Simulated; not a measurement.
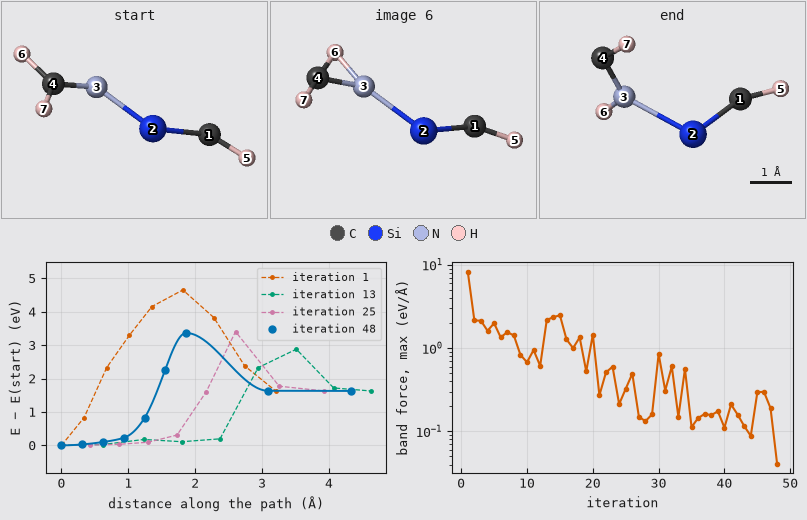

A search for the minimum-energy path of C₂H₃NSi by the nudged elastic band. Images are numbered from 0 (start) to 8 (end). The plot follows the band through its iterations. Style: ball-and-stick. Shown from a free direction.

Level of theory: RKS B3LYP-D4/def2-SVP. Run with 7 movable images; climbing image; force threshold 0.05 eV/Å; iteration limit 60; starting path through a guess of the saddle point.

> Judge this run.

The result is final at these settings. The band converged in 48 iterations. The largest component of the band force went from 8.3 to 0.041 eV/Å. The climbing image converged on the top of the path. Its vibrational analysis gives one imaginary mode (1997i cm⁻¹), as a transition state must have. The first iteration put the highest image at 4.65 eV. The energy climbs by 3.36 eV to image 6 and then falls by 1.74 eV, so the end point sits at +1.63 eV.

Wall times: B3LYP-D4/def2-SVP vibrational analysis, 41 s; B3LYP-D4/def2-SVP path search (7 atoms), 7.6 min. They ran on one thread of Intel Xeon 6975P-C (Granite Rapids). The times give a sense of scale, and aren't a controlled comparison. The hosts were shared, and the program was a development build.
